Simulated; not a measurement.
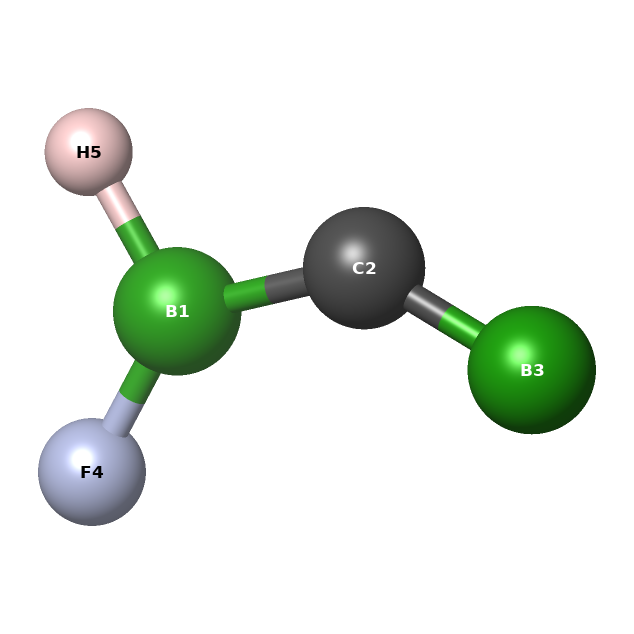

Numbered structure. The computed structure is the end point of a PBE-D4/def2-SVP optimisation. No frequency run is at hand to confirm it as a minimum.

Q: Describe the coordination of atom 1.

A: B1 has 3 neighbours (C2 at 1.48, F4 at 1.33, H5 at 1.25 Å); the arrangement is trigonal planar.

Q: Describe the coordination of atom 2.

A: C2 has 2 neighbours (B1 at 1.48, B3 at 1.42 Å); the arrangement is bent.

Q: What is the dihedral angle F4–B1–C2–B3?

A: 0° in size, that is syn (eclipsed).

Timing: the calculation behind this (5 atoms in its input) took 14 s of wall time on 2 threads of Arm Neoverse V1. The host was shared, so the time is rough. The program was a development build.
